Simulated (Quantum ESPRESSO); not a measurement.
# NaBeBr3 (invented, perovskite type): band edges, effective masses and transport, part 5 of 6

Aim: where do the bands of NaBeBr3 (invented, perovskite type) have their extrema, how heavy are electrons and holes, and what Seebeck coefficient follows?

Quantum ESPRESSO 7.5; DFT PBE, scalar-relativistic, plane waves, GBRV ultrasoft pseudopotentials.

So far, gap on the ground-state mesh (eV): step 2 (a first look on a coarse mesh) 1.02; step 3 (relaxation) 0.978. The relaxed cell has a = 4.956 Å (conventional setting).

### 7. Curvature at the band edges

The curvature is taken from levels at small steps around each extremum, in 13 directions and at two step lengths.

Contents of bands.in:

```
&control
  verbosity = 'high'
   calculation = 'bands'
   prefix = 'x'
   outdir = './tmp'
   pseudo_dir = './pseudo'
/
&system
  nbnd = 28
   ibrav = 0
   nat = 5
   ntyp = 3
   ecutwfc = 45.0
   ecutrho = 270.0
   occupations = 'fixed'
/
&electrons
  diago_full_acc = .true.
  diago_thr_init = 1.0d-9
   conv_thr = 1.0d-12
   mixing_beta = 0.7
   electron_maxstep = 100
/
ATOMIC_SPECIES
 Na     22.9898  Na.upf
 Be      9.0122  Be.upf
 Br     79.9040  Br.upf
CELL_PARAMETERS angstrom
     4.955744342    0.000000000    0.000000000
     0.000000000    4.955744342    0.000000000
     0.000000000    0.000000000    4.955744342
ATOMIC_POSITIONS crystal
 Na     0.000000000   0.000000000   0.000000000
 Be     0.500000000   0.500000000   0.500000000
 Br     0.500000000   0.500000000   0.000000000
 Br     0.500000000   0.000000000   0.500000000
 Br     0.000000000   0.500000000   0.500000000
K_POINTS crystal
 106
   0.000000000  0.000000000  0.000000000 1
   0.006309850  0.000000000  0.000000000 1
   0.000000000  0.006309850  0.000000000 1
   0.000000000  0.000000000  0.006309850 1
   0.004461737  0.004461737  0.000000000 1
   0.004461737 -0.004461737  0.000000000 1
   0.004461737  0.000000000  0.004461737 1
   0.004461737  0.000000000 -0.004461737 1
      [... 98 more points cut here ...]
```

Launch:

```
$ OMP_NUM_THREADS=1 mpirun -n 4 pw.x -nk 4 -in bands.in > bands.out
```

What it wrote:

```text
[banner, memory and clock lines left out]
Program PWSCF v.7.5

     Atomic positions and unit cell read from directory:
     ./tmp/x.save/

     Message from routine setup:
     using ibrav=0 with symmetry is DISCOURAGED, use correct ibrav instead

     G-vector sticks info

     bravais-lattice index     =            0
     lattice parameter (alat)  =       9.3650  a.u.
     unit-cell volume          =     821.3406 (a.u.)^3
     number of atoms/cell      =            5
     number of atomic types    =            3
     number of electrons       =        34.00
     number of Kohn-Sham states=           28
     kinetic-energy cutoff     =      45.0000  Ry
     charge density cutoff     =     270.0000  Ry
     Exchange-correlation=  SLA  PW   PBX  PBC
                           (   1   4   3   4   0   0   0)

     celldm(1)=   9.365000  celldm(2)=   0.000000  celldm(3)=   0.000000
     celldm(4)=   0.000000  celldm(5)=   0.000000  celldm(6)=   0.000000

     crystal axes: (cart. coord. in units of alat)
               a(1) = (   1.000000   0.000000   0.000000 )
               a(2) = (   0.000000   1.000000   0.000000 )
               a(3) = (   0.000000   0.000000   1.000000 )

     reciprocal axes: (cart. coord. in units 2 pi/alat)
               b(1) = (  1.000000  0.000000  0.000000 )
               b(2) = (  0.000000  1.000000  0.000000 )
               b(3) = (  0.000000  0.000000  1.000000 )

     PseudoPot. # 1 for Na read from file:
     ./pseudo/Na.upf
     Pseudo is Ultrasoft, Zval =  9.0
     Using radial grid of  819 points,  5 beta functions with:
                l(1) =   0
                l(2) =   0
                l(3) =   1
                l(4) =   1
                l(5) =   2
     Q(r) pseudized with  8 coefficients,  rinner =    1.250   1.250   1.250
                                                       1.250   1.250

     PseudoPot. # 2 for Be read from file:
     ./pseudo/Be.upf
     Pseudo is Ultrasoft, Zval =  4.0
     Using radial grid of  769 points,  6 beta functions with:
                l(1) =   0
                l(2) =   0
                l(3) =   0
                l(4) =   1
                l(5) =   1
                l(6) =   2
     Q(r) pseudized with 10 coefficients,  rinner =    1.000   1.000   1.000
                                                       1.000   1.000

     PseudoPot. # 3 for Br read from file:
     ./pseudo/Br.upf
     Pseudo is Ultrasoft + core correction, Zval =  7.0
     Using radial grid of  879 points,  6 beta functions with:
                l(1) =   0
                l(2) =   0
                l(3) =   1
                l(4) =   1
                l(5) =   2
                l(6) =   2
     Q(r) pseudized with  8 coefficients,  rinner =    1.100   1.100   1.100
                                                       1.100   1.100

     atomic species   valence    mass     pseudopotential
     Na                9.00    22.98980     Na( 1.00)
     Be                4.00     9.01220     Be( 1.00)
     Br                7.00    79.90400     Br( 1.00)

     48 Sym. Ops., with inversion, found

   Cartesian axes

     site n.     atom                  positions (alat units)
         1        Na     tau(   1) = (   0.0000000   0.0000000   0.0000000  )
         2        Be     tau(   2) = (   0.5000000   0.5000000   0.5000000  )
         3        Br     tau(   3) = (   0.5000000   0.5000000   0.0000000  )
         4        Br     tau(   4) = (   0.5000000   0.0000000   0.5000000  )
         5        Br     tau(   5) = (   0.0000000   0.5000000   0.5000000  )

   Crystallographic axes

     site n.     atom                  positions (cryst. coord.)
         1        Na     tau(   1) = (  0.0000000  0.0000000  0.0000000  )
         2        Be     tau(   2) = (  0.5000000  0.5000000  0.5000000  )
         3        Br     tau(   3) = (  0.5000000  0.5000000  0.0000000  )
         4        Br     tau(   4) = (  0.5000000  0.0000000  0.5000000  )
         5        Br     tau(   5) = (  0.0000000  0.5000000  0.5000000  )

     number of k points=   106
                       cart. coord. in units 2pi/alat
        k(    1) = (   0.0000000   0.0000000   0.0000000), wk =   0.0188679
        k(    2) = (   0.0063098   0.0000000   0.0000000), wk =   0.0188679
        k(    3) = (   0.0000000   0.0063098   0.0000000), wk =   0.0188679
        k(    4) = (   0.0000000   0.0000000   0.0063098), wk =   0.0188679
        k(    5) = (   0.0044617   0.0044617   0.0000000), wk =   0.0188679
        k(    6) = (   0.0044617  -0.0044617   0.0000000), wk =   0.0188679
        [...]

                       cryst. coord.
        k(    1) = (   0.0000000   0.0000000   0.0000000), wk =   0.0188679
        k(    2) = (   0.0063098   0.0000000   0.0000000), wk =   0.0188679
        k(    3) = (   0.0000000   0.0063098   0.0000000), wk =   0.0188679
        k(    4) = (   0.0000000   0.0000000   0.0063098), wk =   0.0188679
        k(    5) = (   0.0044617   0.0044617   0.0000000), wk =   0.0188679
        k(    6) = (   0.0044617  -0.0044617   0.0000000), wk =   0.0188679
        [...]

     Dense  grid:    61445 G-vectors     FFT dimensions: (  50,  50,  50)

     Smooth grid:    33371 G-vectors     FFT dimensions: (  40,  40,  40)

     Dynamical RAM for                 wfc:       1.79 MB

     Dynamical RAM for     wfc (w. buffer):       1.79 MB

     Dynamical RAM for           str. fact:       2.81 MB

     Dynamical RAM for           local pot:       0.00 MB

     Dynamical RAM for          nlocal pot:       5.17 MB

     Dynamical RAM for                qrad:       3.96 MB

     Dynamical RAM for          rho,v,vnew:       5.67 MB

     Dynamical RAM for           G-vectors:       3.77 MB

     Dynamical RAM for          h,s,v(r/c):       0.14 MB

     Dynamical RAM for          <psi|beta>:       0.03 MB

     Dynamical RAM for                 psi:       3.58 MB

     Dynamical RAM for                hpsi:       3.58 MB

     Dynamical RAM for                spsi:       3.58 MB

     Dynamical RAM for      wfcinit/wfcrot:       3.60 MB

     Dynamical RAM for           addusdens:      45.00 MB

     The potential is recalculated from file :
     ./tmp/x.save/charge-density

     Starting wfcs are   22 randomized atomic wfcs +    6 random wfcs

     Band Structure Calculation
     Davidson diagonalization with overlap

     Computing kpt #:     1  of    27 on this pool

     Computing kpt #:     2  of    27 on this pool

     Computing kpt #:     3  of    27 on this pool

     Computing kpt #:     4  of    27 on this pool

     Computing kpt #:     5  of    27 on this pool

     Computing kpt #:     6  of    27 on this pool

     Computing kpt #:     7  of    27 on this pool

     Computing kpt #:     8  of    27 on this pool

     Computing kpt #:     9  of    27 on this pool

     Computing kpt #:    10  of    27 on this pool

     Computing kpt #:    11  of    27 on this pool

     Computing kpt #:    12  of    27 on this pool

     Computing kpt #:    13  of    27 on this pool

     Computing kpt #:    14  of    27 on this pool

     Computing kpt #:    15  of    27 on this pool

     Computing kpt #:    16  of    27 on this pool

[...]
Computing kpt #:    20  of    27 on this pool

     Computing kpt #:    21  of    27 on this pool

     Computing kpt #:    22  of    27 on this pool

     Computing kpt #:    23  of    27 on this pool

     Computing kpt #:    24  of    27 on this pool

     Computing kpt #:    25  of    27 on this pool

     Computing kpt #:    26  of    27 on this pool

     Computing kpt #:    27  of    27 on this pool

     ethr =  1.00E-09,  avg # of iterations = 52.3

     End of band structure calculation

          k = 0.0000 0.0000 0.0000 (  4139 PWs)   bands (ev):

   -98.5711 -48.2308 -20.1342 -20.1342 -20.1342 -11.4809 -10.1706 -10.1706
    -1.1144  -1.1144  -1.1144   2.1474   2.1474   2.1474   2.5048   2.5048
     2.5048   4.2367   6.5464  10.1168  10.1168  10.3945  10.3945  10.3945
    13.0282  13.0282  13.0282  13.8300

          k = 0.0063 0.0000 0.0000 (  4148 PWs)   bands (ev):

   -98.5711 -48.2308 -20.1342 -20.1342 -20.1342 -11.4808 -10.1707 -10.1706
    -1.1143  -1.1143  -1.1142   2.1473   2.1473   2.1473   2.5039   2.5047
     2.5047   4.2375   6.5471  10.1169  10.1175  10.3947  10.3950  10.3950
    13.0262  13.0284  13.0284  13.8289

          k = 0.0000 0.0063 0.0000 (  4148 PWs)   bands (ev):

   -98.5711 -48.2308 -20.1342 -20.1342 -20.1342 -11.4808 -10.1707 -10.1706
    -1.1143  -1.1143  -1.1142   2.1473   2.1473   2.1473   2.5039   2.5047
     2.5047   4.2375   6.5471  10.1169  10.1175  10.3947  10.3950  10.3950
    13.0262  13.0284  13.0284  13.8293

          k = 0.0000 0.0000 0.0063 (  4148 PWs)   bands (ev):

   -98.5711 -48.2308 -20.1342 -20.1342 -20.1342 -11.4808 -10.1707 -10.1706
    -1.1143  -1.1143  -1.1142   2.1473   2.1473   2.1473   2.5039   2.5047
     2.5047   4.2375   6.5471  10.1169  10.1175  10.3947  10.3950  10.3950
    13.0262  13.0284  13.0284  13.8289

     [... levels at further points cut ...]
          k =-0.4636-0.5364-0.5364 (  4236 PWs)   bands (ev):

   -98.5711 -48.2308 -20.1347 -20.1347 -20.1347 -10.6301 -10.6114 -10.6114
    -3.0978   0.0003   0.0103   0.0103   2.2093   2.2093   3.2244   3.2244
     3.2415   6.9693   7.1355   7.2580   7.2580  11.6275  12.2457  12.4458
    12.4458  13.0765  13.0765  13.3187

     XML data file, pseudopotentials, collected wavefunctions
```

It took 25 s on 4 MPI ranks of Intel Xeon 6975P-C (Granite Rapids), shared host; peak memory 0.11 GiB; 97 s of CPU time.

Numbers from this step:

| Quantity | Value |
| --- | --- |
| gap | 0.9775 eV |
| least direct gap at the extrema | 1.732 eV |

Principal masses from central differences at 0.008 and 0.03 1/Å; none where several bands meet, where no mass tensor could be fitted or where the gap at the point is too small for a parabola; 0.04 and 0.08 1/Å away from Γ, extrapolated to zero step, since the plane-wave count jumps with k. Band extrema:

```
      band  point   k1   k2   k3  valleys in the zone  degeneracy  E - E_VBM (eV)  direct gap there (eV)  m1 (m_e)  m2 (m_e)  m3 (m_e)  DOS mass of one valley (m_e)  conductivity mass (m_e)  non-parabolicity (1/eV)
conduction      Γ    0    0    0                    1           1          0.9775                  1.732     0.291     0.291     0.291                         0.291                    0.291                        -
   valence      R  0.5  0.5  0.5                    1           3               0                  3.666         -         -         -                             -                        -                        -
```

Cartesian directions of the cell. Directional masses, by row:

```
      band  point  branch from the edge  offset from the edge (eV)  m along 100 (m_e)  m along 010 (m_e)  m along 001 (m_e)  m along 110 (m_e)  m along 101 (m_e)  m along 011 (m_e)  m along 111 (m_e)
conduction      Γ                     1                          0              0.291              0.291              0.291              0.291              0.291              0.291              0.291
   valence      R                     1                          0                 29                 29                 29               1.79               1.79               1.79               1.37
   valence      R                     2                          0              0.536              0.536              0.536              0.744              0.744              0.744              0.659
   valence      R                     3                          0              0.536              0.536              0.536              0.536              0.536              0.536              0.659
```

The band alignment (eV, zero at the valence-band maximum):

```
              energy (eV)
conduction Γ         0.98
   valence R         0.00
   valence R         0.00
   valence R         0.00
```

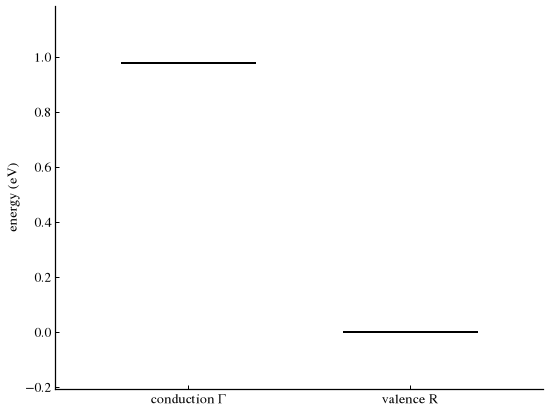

Band alignment.

The refined gap is 0.978 eV, within a few meV of the value on the ground-state mesh. The valence top is threefold here, which spin–orbit coupling would split.

[end of part 5 of 6]

[Launcher and loader lines and one remark on files are left out of these logs.]

[Logs are printed without paths, hosts, clocks, repeated set-up lines and the standing remarks that a program may print on its own settings, such as how far it seeks lower states.]

[Hosts, paths, dates, database ids (printed as entryN), source tags and the programs' standing remarks are cut or masked in the printed files.]
